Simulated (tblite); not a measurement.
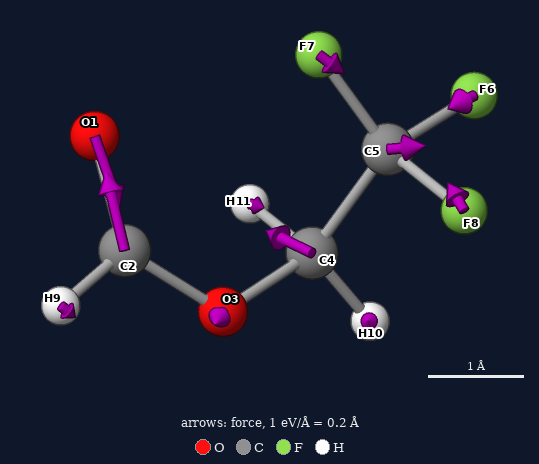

Starting geometry of C₃H₃F₃O₂ with the computed forces as purple arrows. The picture is a ball-and-stick view, seen at a tilt.

These are results of GFN2-xTB geometry optimisation, gas phase in tblite, not measurements. 

**Is this structure relaxed? If not, where do the atoms go?**

It isn't relaxed: the largest force vector, on C2, is 4.37 eV/Å. The final displacements have little in common with the starting forces (cosine between the two patterns 0.25). The largest move after the best rigid fit is that of O1, 0.84 Å. Largest moves by element: O 0.84 Å, F 0.44 Å, H 0.29 Å, C 0.18 Å. Among the contacts that change: C5–F6 1.409 → 1.339 Å, O1–C2 1.254 → 1.190 Å, C4–H11 1.149 → 1.098 Å, C4–C5 1.494 → 1.530 Å. Bond angles that change, for instance: O1–C2–H9 114.6° → 125.9°, O3–C2–H9 118.1° → 108.0°, C4–C5–F8 105.1° → 112.3°. Among other motions, groups turn about O3–C4 by about 40°. The energy falls by 81.4 kJ/mol in 80 geometry steps.
